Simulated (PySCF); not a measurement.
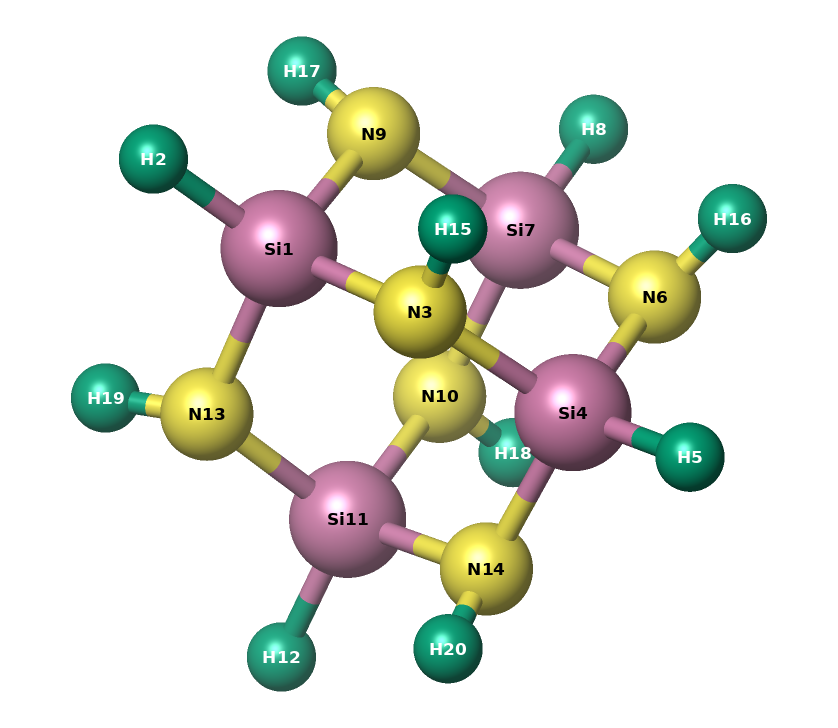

Computed geometry: PBE0-D3(BJ)/def2-SVP optimisation. No frequency run is at hand to confirm it as a minimum. Method: B3LYP/pcJ-1 indirect spin-spin coupling, non-relativistic, gas phase (PySCF 2.14.0). Isotopes: 1H, 15N, 29Si.

Give the spin–spin coupling constants of these pairs, with the number of bonds between them: Si1/H2, Si1/N13, Si4/N14, Si7/N10, Si11/N14, Si1/H15, Si4/H20, Si7/H16, Si7/H12, H8/Si11.

```
     pair  bonds apart  J (Hz)
  Si1, H2            1  −271.9
 Si1, N13            1     8.7
 Si4, N14            1    11.1
 Si7, N10            1     6.8
Si11, N14            1     6.0
 Si1, H15            2     1.8
 Si4, H20            2     2.7
 Si7, H16            2     1.1
 Si7, H12            3    −6.1
 H8, Si11            3    −6.1
```

Timing: the B3LYP/pcJ-1 indirect spin-spin coupling run behind this (20 atoms in its input) needed 2.4 min (wall time) on 2 threads of AMD EPYC 7R43, with a peak memory of 2.2 GiB. The host was shared with other jobs, which can slow a run.
